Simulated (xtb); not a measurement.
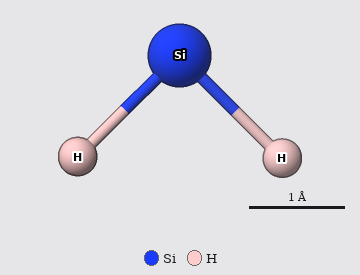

The structure as given in the input (ball-and-stick view, seen on its broad side).

**Calculation of the molecule and its ions of SiH2**

System: SiH2, SMILES [SiH2].
Method: GFN2-xTB, GBSA solvent ether (xtb 6.7.1).

## Input (start.xyz)
```
3

Si    -0.459821     0.502147    -0.222923
H      0.866765     0.582960     0.536230
H     -0.338883    -1.016836    -0.310266
```

Run on 1 thread of Arm Neoverse V2, 112 GiB of memory available, shared host.

Launched with:
```bash
xtb start.xyz --gfn2 --molden --pop --vip --gbsa ether -P 1 | tee start.out
```

## Log
```
* xtb version 6.7.1
   ID    Z sym.   atoms
    1   14 Si     1
    2    1 H      2, 3

           -------------------------------------------------
          |                Calculation Setup                |
           -------------------------------------------------

          program call               : xtb start.xyz --gfn2 --molden --pop --vip --gbsa ether -P 1
          coordinate file            : start.xyz
          omp threads                :                     1

           -------------------------------------------------
          |                 G F N 2 - x T B                 |
           -------------------------------------------------

      * Hamiltonian:
        H0-scaling (s, p, d)           1.850000    2.230000    2.230000
        zeta-weighting                 0.500000
      * Dispersion:
        s8                             2.700000
        a1                             0.520000
        a2                             5.000000
        s9                             5.000000
      * Repulsion:
        kExp                           1.500000    1.000000
        rExp                           1.000000
      * Coulomb:
        alpha                          2.000000
        third order                    shell-resolved
        anisotropic                    true
        a3                             3.000000
        a5                             4.000000
        cn-shift                       1.200000
        cn-exp                         4.000000
        max-rad                        5.000000

      * Solvation model:               GBSA
        Solvent                        ether
        Parameter file                 internal GFN2-xTB/GBSA
        Dielectric constant                4.3300E+00
        Reference state                gsolv [1 M gas/solution]
        Free energy shift                  3.7347E-03 Eh       2.3435E+00 kcal/mol
        Temperature                        2.9815E+02 K
        Density                            7.1300E-01 kg/L
        Solvent mass                       7.4120E+01 g/mol
        Interaction kernel             Still
        Born radius scaling (c1)           1.4462E+00
        Born radii integrator          GBOBC
        Born offset                        1.3707E-03 a0       2.5902E-03 AA
        H-bond correction              true
        Ion screening                  false
        Surface tension                    1.0000E-05 Eh       1.5569E+01 dyn/cm
        Grid points                               230 per atom

          ...................................................
          :                      SETUP                      :
          :.................................................:
          :  # basis functions                  12          :
          :  # atomic orbitals                  11          :
          :  # shells                            5          :
          :  # electrons                         6          :
          :  max. iterations                   250          :
          :  Hamiltonian                  GFN2-xTB          :
          :  restarted?                      false          :
          :  GBSA solvation                   true          :
          :  PC potential                    false          :
          :  electronic temp.          300.0000000     K    :
          :  accuracy                    1.0000000          :
          :  -> integral cutoff          0.2500000E+02      :
          :  -> integral neglect         0.1000000E-07      :
          :  -> SCF convergence          0.1000000E-05 Eh   :
          :  -> wf. convergence          0.1000000E-03 e    :
          :  Broyden damping             0.4000000          :
          :  net charge                          0          :
          :  unpaired electrons                  0          :
          ...................................................

 iter      E             dE          RMSdq      gap      omega  full diag
   1     -2.6732692 -0.267327E+01  0.165E+01    1.79       0.0  T
   2     -2.6772587 -0.398954E-02  0.110E+01    2.00       1.0  T
   3     -2.6770052  0.253503E-03  0.238E+00    2.13       1.0  T
   4     -2.6755607  0.144453E-02  0.294E+00    2.09       1.0  T
   5     -2.6796433 -0.408268E-02  0.343E-01    2.30       1.0  T
   6     -2.6796759 -0.325985E-04  0.544E-02    2.32       1.1  T
   7     -2.6796755  0.480292E-06  0.391E-02    2.32       1.5  T
   8     -2.6796760 -0.518237E-06  0.469E-03    2.32      12.3  T
   9     -2.6796760 -0.596195E-08  0.155E-03    2.32      37.2  T
  10     -2.6796760 -0.102399E-09  0.363E-04    2.32     159.1  T
  11     -2.6796760 -0.203735E-10  0.215E-04    2.32     268.9  T

   *** convergence criteria satisfied after 11 iterations ***

         #    Occupation            Energy/Eh            Energy/eV
      -------------------------------------------------------------
         1        2.0000           -0.6326281             -17.2147
         2        2.0000           -0.4036607             -10.9842
         3        2.0000           -0.3306121              -8.9964 (HOMO)
         4                         -0.2453465              -6.6762 (LUMO)
         5                         -0.1894693              -5.1557
         6                         -0.1015705              -2.7639
         7                         -0.0754075              -2.0519
         8                         -0.0635884              -1.7303
       ...                                ...                  ...
        11                          0.5926371              16.1265
      -------------------------------------------------------------
                  HL-Gap            0.0852656 Eh            2.3202 eV
             Fermi-level           -0.2879793 Eh           -7.8363 eV

 SCC (total)                   0 d,  0 h,  0 min,  0.001 sec
 SCC setup                      ...        0 min,  0.000 sec (  8.102%)
 Dispersion                     ...        0 min,  0.000 sec (  1.471%)
 classical contributions        ...        0 min,  0.000 sec (  0.317%)
 integral evaluation            ...        0 min,  0.000 sec ( 11.078%)
 iterations                     ...        0 min,  0.001 sec ( 64.241%)
 molecular gradient             ...        0 min,  0.000 sec ( 11.567%)
 printout                       ...        0 min,  0.000 sec (  2.336%)

         :::::::::::::::::::::::::::::::::::::::::::::::::::::
         ::                     SUMMARY                     ::
         :::::::::::::::::::::::::::::::::::::::::::::::::::::
         :: total energy              -2.668931417310 Eh    ::
         :: w/o Gsasa/hb/shift        -2.669174621571 Eh    ::
         :: gradient norm              0.018497762797 Eh/a0 ::
         :: HOMO-LUMO gap              2.320196231453 eV    ::
         ::.................................................::
         :: SCC energy                -2.679675977187 Eh    ::
         :: -> isotropic ES            0.002853434344 Eh    ::
         :: -> anisotropic ES          0.000210926370 Eh    ::
         :: -> anisotropic XC         -0.009892465608 Eh    ::
         :: -> dispersion             -0.000916634174 Eh    ::
         :: -> Gsolv                  -0.001043172891 Eh    ::
         ::    -> Gelec               -0.001286377152 Eh    ::
         ::    -> Gsasa               -0.001910134228 Eh    ::
         ::    -> Ghb                 -0.001581343274 Eh    ::
         ::    -> Gshift               0.003734681763 Eh    ::
         :: repulsion energy           0.010744559877 Eh    ::
         :: add. restraining           0.000000000000 Eh    ::
         :: total charge               0.000000000000 e     ::
         :::::::::::::::::::::::::::::::::::::::::::::::::::::

           -------------------------------------------------
          |        vertical delta SCC IP calculation        |
           -------------------------------------------------

 iter      E             dE          RMSdq      gap      omega  full diag
   1     -2.2302580 -0.223026E+01  0.881E+00    2.32       0.0  T
   2     -2.2808815 -0.506235E-01  0.636E+00    1.90       1.0  T
   3     -2.2830909 -0.220938E-02  0.408E+00    1.85       1.0  T
   4     -2.2834182 -0.327320E-03  0.881E-01    1.96       1.0  T
   5     -2.2831627  0.255533E-03  0.797E-01    1.86       1.0  T
   6     -2.2836388 -0.476159E-03  0.160E-01    1.91       1.0  T
   7     -2.2836475 -0.865422E-05  0.441E-02    1.92       1.3  T
   8     -2.2836496 -0.210310E-05  0.133E-02    1.92       4.3  T
   9     -2.2836497 -0.132176E-06  0.114E-03    1.92      50.6  T
  10     -2.2836497 -0.118494E-08  0.182E-04    1.92     317.5  T
  11     -2.2836497 -0.490941E-11  0.644E-05    1.92     896.8  T
     SCC iter.                  ...        0 min,  0.000 sec
     gradient                   ...        0 min,  0.000 sec
------------------------------------------------------------------------
empirical IP shift (eV):    4.8455
delta SCC IP (eV):    5.9309
------------------------------------------------------------------------
           -------------------------------------------------
          |                Property Printout                |
           -------------------------------------------------

    * Orbital Energies and Occupations

         #    Occupation            Energy/Eh            Energy/eV
      -------------------------------------------------------------
         1        2.0000           -0.8051289             -21.9087
         2        2.0000           -0.5191254             -14.1261
         3        1.0000           -0.4674093             -12.7189 (HOMO)
         4                         -0.3968836             -10.7998 (LUMO)
         5                         -0.3378093              -9.1923
         6                         -0.2443601              -6.6494
         7                         -0.2418684              -6.5816
         8                         -0.2130328              -5.7969
         9                         -0.2111204              -5.7449
        10                          0.3136279               8.5343
        11                          0.4660663              12.6823
      -------------------------------------------------------------
                  HL-Gap            0.0705258 Eh            1.9191 eV
             Fermi-level           -0.4627069 Eh          -12.5909 eV

     #   Z          covCN         q      C6AA      α(0)
     1  14          1.785     0.622   174.315    28.059
     2   1          0.891     0.189     1.159     1.685
     3   1          0.894     0.189     1.159     1.685

 Mol. C6AA /au·bohr⁶  :        233.524837
 Mol. C8AA /au·bohr⁸  :      14128.913061
 Mol. α(0) /au        :         31.428338

Wiberg/Mayer (AO) data.
largest (>0.10) Wiberg bond orders for each atom

 ---------------------------------------------------------------------------
     #   Z sym  total        # sym  WBO       # sym  WBO       # sym  WBO
 ---------------------------------------------------------------------------
     1  14      1.783 --     3      0.891     2      0.891
     2   1      0.954 --     1      0.891
     3   1      0.955 --     1      0.891
 ---------------------------------------------------------------------------

Topologies differ in total number of bonds
Writing topology from bond orders to xtbtopo.mol

MOs/occ written to file <molden.input>

molecular dipole:
                 x           y           z       tot (Debye)
 q only:       -0.352       0.435      -0.181
   full:       -0.555       0.634      -0.276       2.253
molecular quadrupole (traceless):
                xx          xy          yy          xz          yz          zz
 q only:        0.126       0.091       0.775       0.919       0.263      -0.901
  q+dip:        0.489      -1.104       1.352       1.796      -0.220      -1.840
   full:        0.073      -0.715       0.054       0.065      -0.411      -0.127

           -------------------------------------------------
          | TOTAL ENERGY               -2.272905147180 Eh   |
          | GRADIENT NORM               0.051471697320 Eh/α |
          | HOMO-LUMO GAP               1.919103433535 eV   |
           -------------------------------------------------

------------------------------------------------------------------------
------------------------------------------------------------------------
 total:
 *  cpu-time:     0 d,  0 h,  0 min,  0.007 sec
 * ratio c/w:     1.000 speedup
 SCF:
 *  cpu-time:     0 d,  0 h,  0 min,  0.002 sec
 * ratio c/w:     1.000 speedup
```

## Standard error
```
normal termination of xtb
```

## Key numbers

```csv
quantity,value
outcome,converged
electrons treated,6
total energy,−2.668931 hartree
dispersion energy,−0.000917 hartree
solvation energy,−0.001043 hartree
basis functions,12
peak memory,0.072 GiB
```
